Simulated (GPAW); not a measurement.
# Deformation density of SnGe

SnGe (space group Pm3̄m, No. 221), with a = 3.596 Å. Plotted is the PBE density from GPAW (a 450 eV cutoff and 7 × 7 × 7 k-points) minus the superposed densities of free spherical atoms, in a plane that holds the shortest Sn–Ge distance. The cell and the atoms were relaxed with PBE first. Red marks more electrons than in the free atoms, blue fewer; grey discs hide the 0.65 Å about each nucleus in or near the plane.

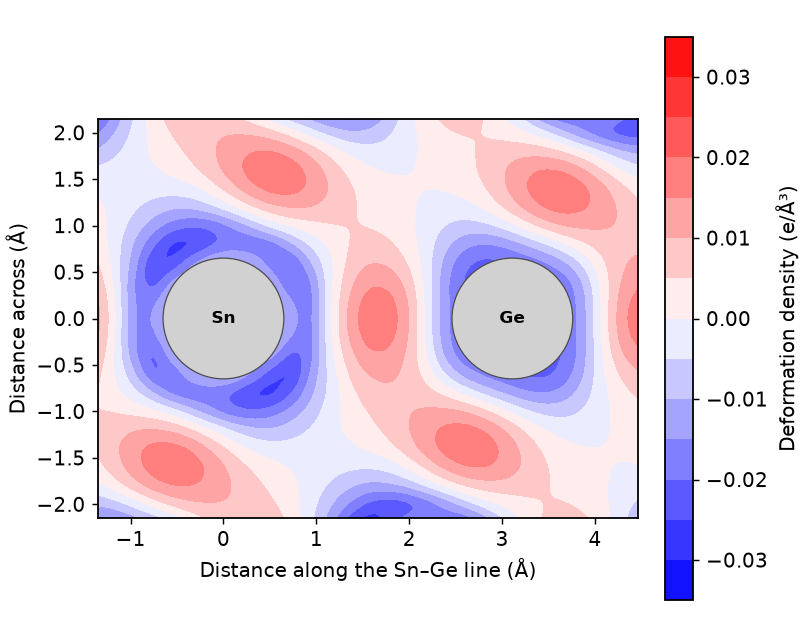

Sn and Ge are 3.11 Å apart, and the deformation density between them is highest about halfway, at 0.020 e/Å³. Summed over the region nearest to each atom, the charges are Ge −0.06 e and Sn +0.06 e (positive: electrons lost). Charges counted in this way are much smaller than oxidation numbers. In the whole cell, more than half an ångström from the nuclei, the deformation density runs from −0.030 to 0.020 e/Å³. Whether SnGe takes this structure at room conditions isn't tested here.

Unless a measurement is named, the values are calculated.

Cost of the run (GPAW, SCF and density, PBE, SnGe, 2 atoms, k-mesh 7×7×7, cutoff 450 eV): 3.5 s of wall time on 4 MPI ranks of AMD EPYC 9R45 (Zen 5), shared host.
